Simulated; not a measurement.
## 2H-TaSe2 hexagonal flake, bare edges (126 atoms): a short ab initio trajectory

How do the atoms of 2H-TaSe2 hexagonal flake, bare edges (126 atoms) move, and what local order do they keep?

Main program and level: unnamed code; Kohn-Sham DFT, PBE, PAW (set soft_2, large core), plane waves.

### 1. The structure

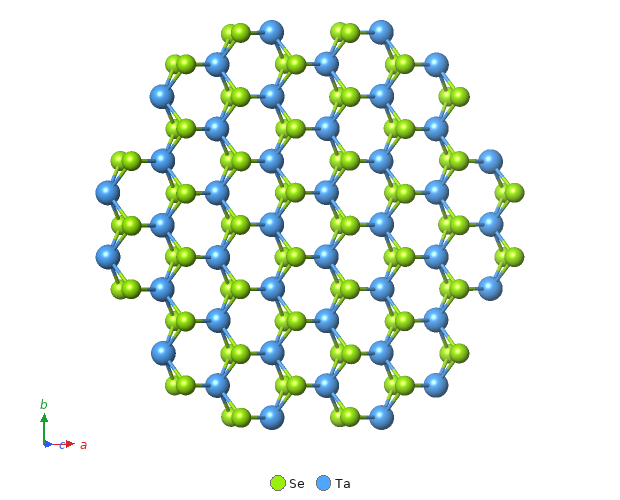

Start, viewed nearly along c; selenium green, tantalum blue.

The cell holds 126 atoms: 84 Se and 42 Ta. Its edges and angles: a = 31.783 Å, b = 30.580 Å, c = 13.340 Å, α = 90.0°, β = 90.0°, γ = 90.0°. It derives from TaSe2 (2H-TaSe2). 2H-TaSe2 (a = 3.43 Å), rectangular cell with x along the armchair direction; hexagon of inner radius 11 Å, 10 Å of vacuum; not relaxed, displaced by a Gaussian of 0.02 Å. Vacuum lies along a, b and c.

Before any run, some limits are plain. The main run has no spin polarisation, so any moments at edges, vacancies or dangling bonds can't form in it. The levels lack spin–orbit coupling, which is large for the heavy elements here.

### 2. Dynamics started at 300 K

A Nosé–Hoover thermostat steers the temperature while disturbing the dynamics little. The time step is 2.0 fs.

File input.yaml:

```yaml
crystal:
  lattice:
    - [31.78343, 0.0, 0.0]
    - [0.0, 30.58, 0.0]
    - [0.0, 0.0, 13.34]
  atoms:
    - { symbol: Se, position: [0.28128, 0.21997, 0.62425] }
    - { symbol: Se, position: [0.28092, 0.21941, 0.37535] }
    - { symbol: Ta, position: [0.25229, 0.27584, 0.4986] }
    - { symbol: Se, position: [0.28104, 0.33157, 0.62559] }
    [... 116 atom lines left out ...]
    - { symbol: Se, position: [0.74817, 0.61176, 0.62302] }
    - { symbol: Se, position: [0.74887, 0.61316, 0.37785] }
    - { symbol: Ta, position: [0.81114, 0.61053, 0.4983] }
    - { symbol: Ta, position: [0.71856, 0.77981, 0.49969] }
    - { symbol: Se, position: [0.74956, 0.72408, 0.62206] }
    - { symbol: Se, position: [0.74826, 0.72396, 0.37295] }
kpoints:
  mp_grid: { grid: [1, 1, 1] }
hamiltonian:
  xc: pbe
  pseudopotentials: { kind: paw, core: large }
scf:
  occupations: { method: gaussian, width: 0.025 }
output:
  forces: true
md:
  timestep: 2.0
  n_steps: 104
  ensemble: nvt_nose_hoover
  temperature: 300
  initial_velocities: maxwell_boltzmann
  seed: 6710
```

Launch:

```sh
> dft run input.yaml --threads 32 --pin off --max-ram 143360MiB --backend cuda --events-out ev --progress --plain --runs-dir out
```

It took 3 min on 1 × NVIDIA GB200 with 32 threads of Arm Neoverse V2, shared host; peak memory 3.4 GiB.

That memory is the host's; the program planned up to 22.1 GiB on the GPU. Forces of this run were stored rounded, and per-atom blocks of the log weren't kept.

The program notes that potentials were chosen by core size and it switched symmetry off. Further notices: open shared shell at semilocal close.

Rows from the run:

```csv
time (fs),T (K),potential (meV/atom),conserved (meV/atom)
0.0,300,0.0,0.00
16.0,370,-9.1,0.00
28.0,469,-22.2,-0.01
40.0,570,-36.9,-0.02
52.0,655,-51.7,-0.01
68.0,768,-74.3,-0.02
84.0,827,-91.1,-0.05
96.0,751,-88.8,-0.05
112.0,524,-68.2,-0.04
124.0,364,-51.6,-0.02
138.0,282,-43.8,-0.02
152.0,318,-50.4,-0.03
164.0,386,-61.0,-0.04
180.0,470,-75.2,-0.04
192.0,528,-86.3,-0.05
208.0,557,-96.6,-0.06
```

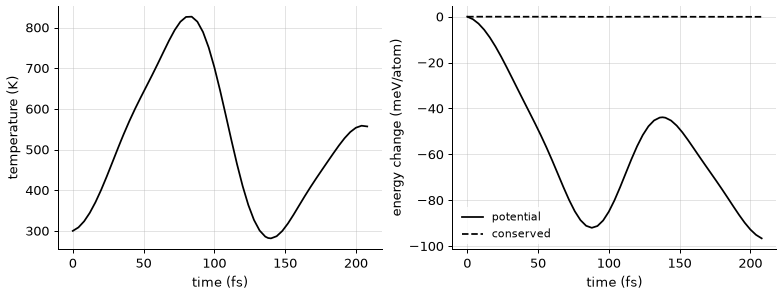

Temperature and energies against time.

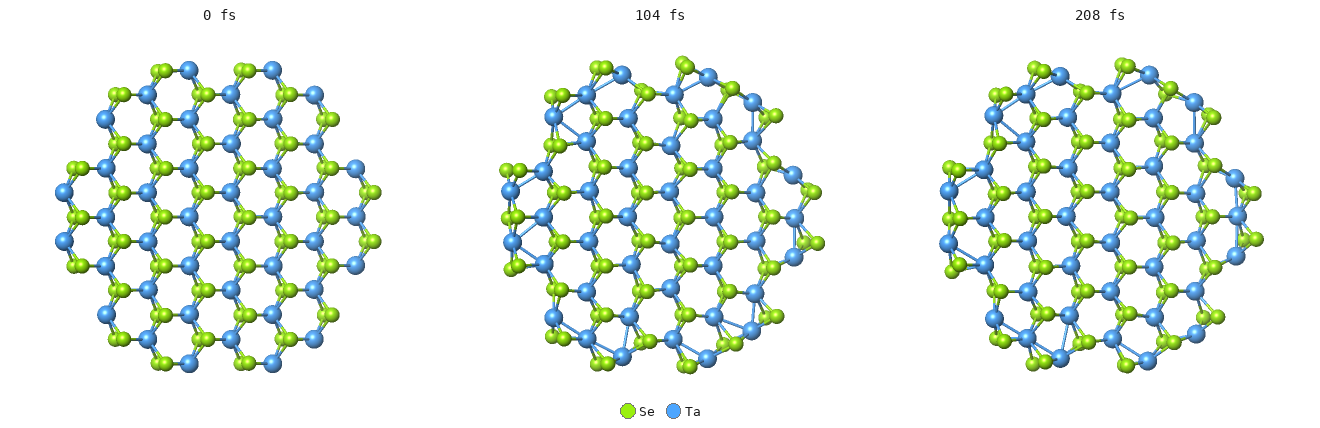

3 frames of the run.

Mean square displacement from the first frame to the last: Se 0.062 Å², Ta 0.12 Å².

The mean square displacement by time lag:

```csv
time lag (fs),Se (Å²),Ta (Å²)
2.0,4.5e-5,4.6e-5
10.0,0.00113,0.00114
18.0,0.00359,0.00370
26.0,0.00729,0.00768
30.0,0.00954,0.0102
40.0,0.0161,0.0177
48.0,0.0219,0.0250
56.0,0.0280,0.0332
64.0,0.0340,0.0421
74.0,0.0413,0.0539
78.0,0.0440,0.0587
86.0,0.0490,0.0686
94.0,0.0533,0.0784
104.0,0.0578,0.0904
```

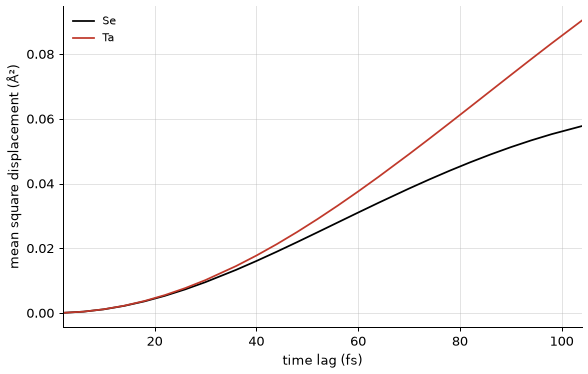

Mean square displacement, plotted against time lag.

Over the second half of 208 fs the temperature averages 429 K with swings of 104 K r.m.s. The conserved energy stays within 0.06 meV/atom. From first frame to last Ta has the largest mean square displacement, 0.12 Å² at the end; the farthest move is 0.79 Å. The mean temperature of 429 K lies well off the 300 K of the input, so the thermostat hasn't yet brought the run to equilibrium. The run spans 0.21 ps, too short for its means to be equilibrium values.

### 3. Local order late in the run

The g(r) is a mean over the second half; what follows it is taken at the last frame.

Mean of 15 frames; normalised to the volume that the atoms fill. Pair distribution functions g(r), in bins of 0.2 Å:

```csv
r (Å),total,Se-Se,Se-Ta,Ta-Ta
2.20,0.02,0.00,0.03,0.00
2.40,0.65,0.00,1.46,0.02
2.60,4.12,0.00,8.91,1.46
2.80,1.06,0.00,1.91,1.95
3.00,0.26,0.00,0.31,1.13
3.20,0.52,0.71,0.04,1.65
3.40,2.04,3.65,0.05,3.59
3.60,1.62,2.48,0.23,3.71
3.80,0.53,0.75,0.29,0.54
4.00,0.12,0.11,0.08,0.35
4.20,0.41,0.00,0.92,0.02
4.40,0.89,0.03,1.98,0.00
4.60,0.27,0.17,0.43,0.00
4.80,0.81,1.61,0.21,0.00
5.00,0.61,1.04,0.30,0.15
5.20,0.35,0.33,0.38,0.31
5.40,0.51,0.04,1.02,0.33
5.60,0.84,0.02,1.80,0.23
5.80,0.56,0.32,0.77,0.63
6.00,0.66,0.93,0.13,1.66
6.20,0.29,0.45,0.01,0.80
6.40,0.09,0.10,0.00,0.41
6.60,0.13,0.10,0.12,0.26
6.80,0.56,0.90,0.22,0.56
7.00,0.61,1.09,0.06,0.89
7.20,0.32,0.40,0.26,0.24
7.40,0.51,0.14,1.00,0.02
7.60,0.34,0.30,0.45,0.00
```

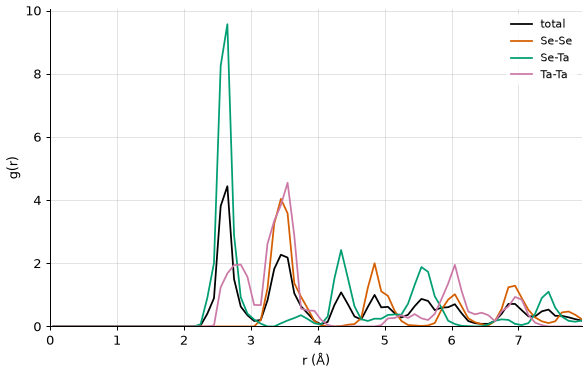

Pair distribution functions.

Bonds by pair of elements; cutoffs follow the first minimum of g(r), held within bounds set by covalent radii, and pairs that aren't listed don't count as bonded:

```csv
pair A-B,cutoff (Å),bonds,mean length (Å),spread (Å),shortest (Å),B about A,A about B
Se-Ta,3.27,228,2.62,0.108,2.31,2.71,5.43
```

How many atoms have how many bonded neighbours:

```csv
element,mean,2,3,4,6
Se,2.71,24,60,0,0
Ta,5.43,0,0,12,30
```

Bond angles, per cent of each kind in bins of 5°:

```csv
angle (°),Se-Ta-Se,Ta-Se-Ta
60–65,0.0,4.4
65–70,0.0,11.8
70–75,2.1,6.4
75–80,14.9,17.6
80–85,28.9,38.2
85–90,10.0,13.7
90–95,2.3,3.9
95–100,1.7,3.4
100–105,1.0,0.5
105–110,0.0,0.0
110–115,0.0,0.0
115–120,0.2,0.0
120–125,0.8,0.0
125–130,2.7,0.0
130–135,11.5,0.0
135–140,15.5,0.0
140–145,3.6,0.0
145–150,0.2,0.0
150–155,0.4,0.0
155–160,1.0,0.0
160–165,2.9,0.0
165–170,0.4,0.0
```

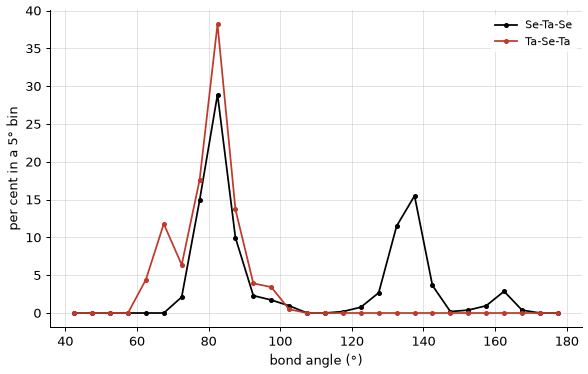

Distributions of the most common bond angles.

Bond angles (no mean is given where the spread exceeds 20°):

```csv
angle,count,mean (°),spread (°)
Se-Ta-Se,522,-,-
Ta-Se-Ta,204,80.1,7.9
```

Bond length by coordination (bonds to H left out):

```csv
element,coordination,atoms,mean bond length (Å)
Se,2,24,2.56
Se,3,60,2.63
Ta,4,12,2.50
Ta,6,30,2.65
```

For some of the pairs, g(r) has its first main peak near 3.47 Å (Se-Se) and 2.61 Å (Se-Ta). With the cutoffs above, 71 % of Se atoms have 3 and 71 % of Ta atoms have 6 bonded neighbours. Bonds at Se atoms with 2 neighbours average 2.56 Å, against 2.63 Å at those with 3.

### 4. Single point at the last frame

The last frame is solved once more, with the analyses that the dynamics left out.

File input.yaml:

```yaml
crystal:
  lattice:
    - [31.78343, 0.0, 0.0]
    - [0.0, 30.58, 0.0]
    - [0.0, 0.0, 13.34]
  atoms:
    - { symbol: Se, position: [0.28257, 0.21484, 0.62704] }
    - { symbol: Se, position: [0.28555, 0.22151, 0.35194] }
    - { symbol: Ta, position: [0.27033, 0.26675, 0.49508] }
    - { symbol: Se, position: [0.27563, 0.32943, 0.62196] }
    [... 116 atom lines left out ...]
    - { symbol: Se, position: [0.75439, 0.61844, 0.62903] }
    - { symbol: Se, position: [0.75226, 0.61776, 0.36768] }
    - { symbol: Ta, position: [0.8088, 0.58864, 0.5052] }
    - { symbol: Ta, position: [0.7155, 0.76288, 0.53062] }
    - { symbol: Se, position: [0.74959, 0.72833, 0.66329] }
    - { symbol: Se, position: [0.75796, 0.73427, 0.39576] }
kpoints:
  mp_grid: { grid: [1, 1, 1] }
hamiltonian:
  xc: pbe
  pseudopotentials: { kind: paw, core: large }
scf:
  occupations: { method: gaussian, width: 0.025 }
output:
  forces: true
  populations: true
  dos:
    method: { smearing: { sigma: 0.1 } }
    de: 0.1
    projected: { site_lists: { Se: [Se], Ta: [Ta] } }
  eigenvalues: true
  write_density: true
  write_potential: true
  volumetric_format: npy
  elf: true
```

Run time: 8.2 s. Hardware: 1 × NVIDIA GB200 with 32 threads; peak memory 3.6 GiB.

That memory is the host's; the program planned up to 22.6 GiB on the GPU.

The program notes that the exchange-correlation potential is rough where the density is thin.

The run gave:

- free energy: -633795.7225 eV
- free energy per atom: -5030.1248 eV/atom
- SCF cycles: 25
- r.m.s. force component: 0.4743 eV/Å
- longest force: 1.903 eV/Å
- Fermi energy: -2.099 eV
- levels partly filled by over 2 per cent: 3
- spilling of the projection: 0.007904

Neighbours are counted within 3.27 Å (Se-Ta), the cutoffs taken from the dynamics.

Length of the force by element and coordination:

```csv
element,coordination,atoms,mean length of the force (eV/Å),spread,least,most
Se,all,84,0.700,0.304,0.124,1.60
Se,2,24,0.825,0.383,0.183,1.60
Se,3,60,0.649,0.249,0.124,1.29
Ta,all,42,0.851,0.371,0.174,1.90
Ta,4,12,0.958,0.335,0.546,1.54
Ta,6,30,0.808,0.376,0.174,1.90
```

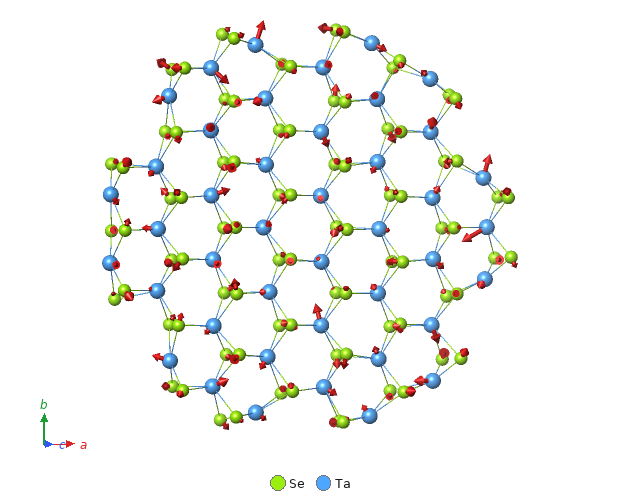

Forces as arrows; the longest in the cell is 1.90 eV/Å.

Löwdin charges by element and coordination (they lack the spilled electrons, 0.066 e an atom on average):

```csv
element,coordination,atoms,mean charge (e),spread,least,most
Se,all,84,-0.230,0.0535,-0.321,-0.088
Se,2,24,-0.269,0.0189,-0.303,-0.227
Se,3,60,-0.214,0.0547,-0.321,-0.088
Ta,all,42,0.657,0.0499,0.566,0.735
Ta,4,12,0.703,0.0195,0.674,0.735
Ta,6,30,0.638,0.0463,0.566,0.720
```

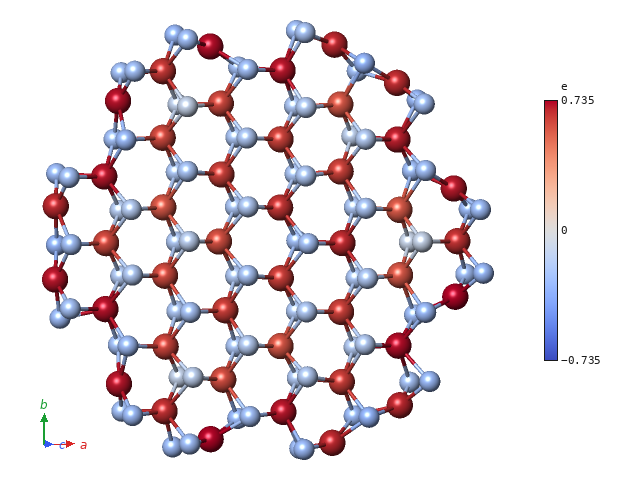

Atoms coloured by Löwdin charge.

States in the cell by windows of 1 eV, zero at the Fermi level; some projections on atomic orbitals stand beside the total:

```csv
from (eV),to (eV),total,Se p,Ta d,Se s
-18,-14,0.0,0.0,0.0,0.0
-14,-13,23.3,0.7,0.6,15.7
-13,-12,109.2,2.1,10.2,91.4
-12,-11,35.5,0.4,3.8,30.5
-11,-6,0.0,0.0,0.0,0.0
-6,-5,21.2,13.3,3.8,1.1
-5,-4,85.9,54.7,18.8,4.1
-4,-3,105.4,70.6,26.2,3.9
-3,-2,115.4,79.8,30.3,2.1
-2,-1,126.4,91.8,29.9,1.7
-1,0,90.5,53.7,32.5,0.7
0,1,31.0,9.3,19.5,0.3
1,2,69.6,15.1,48.8,0.3
```

The stored curve holds about 713 of the 1050 electrons; the rest, give or take the few that broadening carries across the Fermi level, lie in deeper levels below its range.

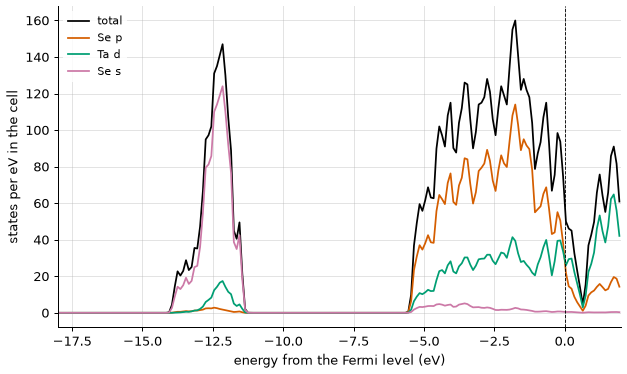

Total and projected density of states, with the broadening of the input.

Not all projections were asked for or kept, so they needn't add up to the total.

The levels nearest the highest filled one (over half full), pooled over k-points and spins:

```csv
level less the highest filled one (eV),occupation
-0.117,2
-0.110,2
-0.0901,2
-0.0606,2
-0.0268,1.92
0,1.17
0.0059,0.909
0.104,0
0.128,0
0.179,0
0.226,0
0.240,0
```

Mean Löwdin charges: Se -0.23, Ta +0.66 e (they miss 0.79 % of the electrons, so they add up to more than the cell's charge). Just under the Fermi level the largest share is Se p (56 % of the projected weight), just over it Ta d (63 % of the projected weight).

### 5. What came out

| Property | Result |
| --- | --- |
| mean temperature, second half | 429.3 K |
| temperature swing, second half | 103.8 K |
| slope of the conserved energy against time, by least squares | -0.2084 meV/atom/ps |
| free energy per atom | -5030.1248 eV/atom |
| r.m.s. force component | 0.4743 eV/Å |
| wall time of the 2 DFT runs | 3.1 min |

What this shows: Over the second half of 208 fs the temperature averages 429 K with swings of 104 K r.m.s. The conserved energy stays within 0.06 meV/atom. The mean temperature of 429 K lies well off the 300 K of the input, so the thermostat hasn't yet brought the run to equilibrium. The run spans 0.21 ps, too short for its means to be equilibrium values. With the cutoffs above, 71 % of Se atoms have 3 and 71 % of Ta atoms have 6 bonded neighbours. 3 levels are partly filled, by over 2 % (at Γ alone): no clear gap opens at this level. Levels of broken or missing bonds inside a gap of the host would look the same.

[Logs are printed without paths, hosts, clocks, repeated set-up lines and the standing remarks that a program may print on its own settings, such as how far it seeks lower states.]

[Hosts, paths, dates, database ids (printed as entryN), source tags and the programs' standing remarks are cut or masked in the printed files.]
